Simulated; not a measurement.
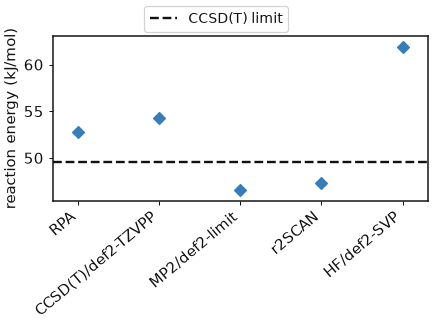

Electronic reaction energy of YN₂H₄Cl ([NH2][Y]([NH2])[Cl]) + GeSiH₃OF (F[SiH]1[O][GeH2]1) → YN₂H₄F ([NH2][Y]([NH2])[F]) + GeSiH₃OCl (Cl[SiH]1[O][GeH2]1) (SMILES in brackets) at several levels (functionals in def2-TZVPP unless a basis is named), isolated molecules at PBE0-D4 triple-zeta geometries, minima by their frequencies, no zero-point or thermal terms. The line is frozen-core CCSD(T) at the basis limit (MP2 extrapolated from triple and quadruple zeta, plus CCSD(T) less MP2 in a smaller set). RPA holds a correlation term that converges slowly with the basis, so part of the distance to the limit is basis error. The distance of CCSD(T)/def2-TZVPP and HF/def2-SVP to the limit includes basis error. Core potentials past Kr. The limit lies 4.7 kJ/mol from CCSD(T)/def2-TZVPP, so the line itself is uncertain by a part of that.

> What range do the values span, the line included?

From 46.6 kJ/mol (MP2/def2-limit) to 61.8 kJ/mol (HF/def2-SVP).

> Give the values.

```tsv
level	kJ/mol	less CCSD(T) limit
RPA	52.8	3.2
CCSD(T)/def2-TZVPP	54.3	4.7
MP2/def2-limit	46.6	−3.0
r2SCAN	47.3	−2.3
HF/def2-SVP	61.8	12.2
CCSD(T) limit	49.6	0.0
```

Known limits of this run: no scalar relativity up to krypton; outer-core shells are correlated without core-valence functions, which makes the correlated values less sure.
